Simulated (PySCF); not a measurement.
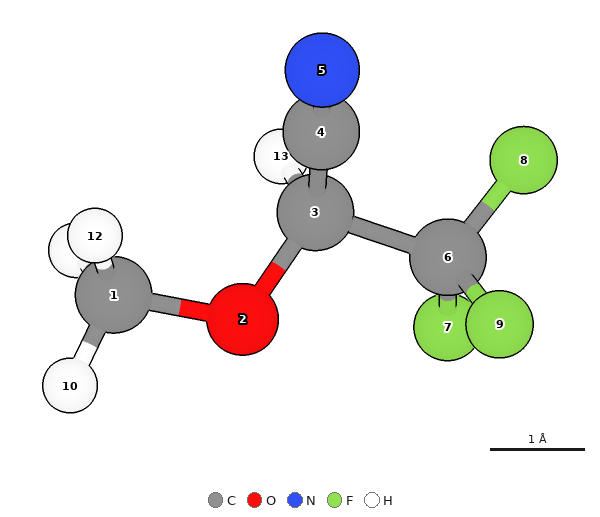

Figure 1. The structure as given in the input (ball-and-stick view, seen at a tilt; atoms are numbered from 1 in the order of the input).

Spin–spin coupling calculation of C4H4F3NO

System: C4H4F3NO.
Method: HSE06/6-311G** indirect spin-spin coupling, non-relativistic, gas phase (PySCF 2.14.0).

Some settings of this run were made unusual or wrong on purpose. The geometry comes from this level: GFN2-xTB. Figures and captions count atoms from 1; the log counts them from 0 in places.

## Input
```
{"job": {"kind": "j", "xc": "HSE06", "basis": "6-311G**", "grid": 0, "scf": {"max_cycle": 97}}, "charge": 0, "multiplicity": 1}
C     -1.913302     0.482798    -0.052414
O     -0.701828     0.250009     0.637706
C      0.321789    -0.266912    -0.166851
C      0.815072     0.690739    -1.154383
N      1.161967     1.458864    -1.922852
C      1.474399    -0.662570     0.774163
F      1.080304    -1.581065     1.656837
F      2.491117    -1.198141     0.083987
F      1.957802     0.370531     1.455718
H     -2.601670     0.869682     0.694253
H     -2.309722    -0.447248    -0.473767
H     -1.783275     1.218264    -0.851900
H      0.002961    -1.184464    -0.698226
```

The first line tells a small driver script what to run in PySCF; the rest is the geometry in Å.

Launch command:
```bash
OMP_NUM_THREADS=1 python <driver script> task.json out
```

## Log
```
final grid: 12232 points
cycle   1  E = -583.6720611527  dE =  1.521e+00  |g| = 1.104e+00  |ddm| = 3.092e+00
cycle   2  E = -583.1392076348  dE =  5.329e-01  |g| = 2.055e+00  |ddm| = 2.104e+00
cycle   3  E = -583.8607514483  dE = -7.215e-01  |g| = 3.362e-01  |ddm| = 1.556e+00
cycle   4  E = -583.8807926130  dE = -2.004e-02  |g| = 1.330e-01  |ddm| = 2.698e-01
cycle   5  E = -583.8843495324  dE = -3.557e-03  |g| = 2.477e-02  |ddm| = 1.039e-01
cycle   6  E = -583.8844602727  dE = -1.107e-04  |g| = 8.462e-03  |ddm| = 2.269e-02
cycle   7  E = -583.8844713639  dE = -1.109e-05  |g| = 1.867e-03  |ddm| = 6.095e-03
cycle   8  E = -583.8844719678  dE = -6.039e-07  |g| = 3.703e-04  |ddm| = 1.645e-03
cycle   9  E = -583.8844719949  dE = -2.713e-08  |g| = 1.071e-04  |ddm| = 3.379e-04
cycle  10  E = -583.8844719973  dE = -2.340e-09  |g| = 2.402e-05  |ddm| = 9.562e-05
cycle  11  E = -583.8844719974  dE = -9.823e-11  |g| = 1.241e-05  |ddm| = 2.728e-05
converged SCF energy = -583.8844719974

Indirect spin-spin couplings (Hz)
  i      j    bonds     total        FC       PSO       DSO        SD
  0 C    6 F    4     -0.212    -0.125     0.138    -0.198    -0.028
  0 C    7 F    4      1.054     0.740     0.270    -0.295     0.339
  0 C    9 H    1    131.757   130.786     0.196     0.776         -
  0 C   10 H    1    123.839   122.750     0.266     0.824         -
  0 C   11 H    1    127.120   126.085     0.198     0.838         -
  0 C   12 H    3      2.590     2.569    -0.063     0.085         -
  1 O    6 F    3      1.537     0.446     1.367    -0.106    -0.171
  1 O    7 F    3      1.658     0.535     1.276     0.169    -0.322
  1 O    8 F    3      1.901     0.910     1.150    -0.103    -0.056
  1 O    9 H    2    -13.012   -12.280    -0.750     0.018         -
  1 O   10 H    2     -1.829    -1.388    -0.537     0.096         -
  1 O   11 H    2     -1.864    -1.377    -0.578     0.091         -
  1 O   12 H    2     -3.381    -2.875    -0.532     0.026         -
  2 C    6 F    2     31.810    32.929    -2.366     0.208     1.039
  2 C    7 F    2     33.337    36.753    -3.883     0.223     0.244
  2 C    8 F    2     23.450    23.398    -1.930     0.185     1.797
  2 C    9 H    3     12.520    12.615     0.394    -0.489         -
  2 C   10 H    3      1.983     1.991    -0.146     0.138         -
  2 C   11 H    3      2.378     2.399    -0.134     0.112         -
  2 C   12 H    1    136.221   135.013    -0.307     1.515         -
  3 C    6 F    3      4.695     4.858     0.278    -0.250    -0.190
  3 C    7 F    3     -1.665    -1.875    -0.225     0.262     0.173
  3 C    8 F    3     -1.701    -1.727    -0.217     0.232     0.010
  3 C    9 H    4     -0.418    -0.402     0.224    -0.240         -
  3 C   10 H    4      0.657     0.622     0.044    -0.009         -
  3 C   11 H    4      0.445     0.298    -0.323     0.470         -
  3 C   12 H    2     -5.336    -5.398    -0.165     0.227         -
  4 N    6 F    4      0.467     0.207     0.034     0.151     0.075
  4 N    7 F    4      0.317    -0.042     0.170     0.040     0.148
  4 N    8 F    4     -0.172    -0.016    -0.124     0.042    -0.073
  4 N   12 H    3     -0.763    -0.479    -0.447     0.163         -
  5 C    6 F    1   -328.538  -301.668   -35.449     1.536     7.042
  5 C    7 F    1   -313.291  -290.745   -32.230     1.529     8.156
  5 C    8 F    1   -330.433  -301.586   -37.005     1.553     6.605
  5 C    9 H    4      0.460     0.461     0.199    -0.200         -
  5 C   10 H    4     -0.294    -0.320     0.110    -0.083         -
  5 C   11 H    4     -0.541    -0.566     0.175    -0.150         -
  5 C   12 H    2     -7.343    -7.561    -0.288     0.506         -
  6 F    7 F    2     71.572    40.205   -20.219    -0.184    51.770
  6 F    8 F    2     44.226    39.529   -42.051    -0.174    46.921
  6 F    9 H    5     -0.201    -0.047     0.488    -0.614    -0.029
  6 F   11 H    5      0.388     0.601     0.955    -1.118    -0.050
  6 F   12 H    3     -0.638    -0.925     0.349     0.447    -0.509
  7 F    8 F    2     69.017    41.710   -23.423    -0.164    50.895
  7 F    9 H    5      1.559     1.709     1.023    -1.227     0.054
  7 F   10 H    5     -0.193    -0.080     0.648    -0.755    -0.006
  7 F   11 H    5     -0.201    -0.122     0.791    -0.924     0.054
  7 F   12 H    3     -1.122    -0.998    -0.001     0.500    -0.624
  8 F   10 H    5      0.514     0.681     1.010    -1.127    -0.050
  8 F   11 H    5     -0.158    -0.003     0.541    -0.657    -0.038
  8 F   12 H    3     10.826    11.567     1.150    -1.936     0.045
  9 H   10 H    2    -11.705   -11.410     2.204    -2.498         -
  9 H   11 H    2    -11.897   -11.619     2.174    -2.453         -
  9 H   12 H    4     -0.707    -0.433     1.355    -1.629         -
 10 H   11 H    2     -7.987    -7.765     2.056    -2.278         -
 10 H   12 H    4      0.725     0.381    -1.563     1.908         -
 11 H   12 H    4      0.647     0.688     0.237    -0.277         -
```

## Outcome

- outcome: converged
- total energy: −583.884472 hartree
- HOMO: −8.51 eV
- LUMO: −0.66 eV
- dipole moment: 3.62 D
- hardware: 1 CPU thread, shared host
- wall time: 43 s
- peak memory: 0.9 GiB

## Diagnosis

Some settings of this run were drawn to be unusual or wrong; see grid = 0. It converged; results that depend on the unusual settings are not reference values.

Hardware used: one thread of Arm Neoverse V2. The machine was shared with other jobs.
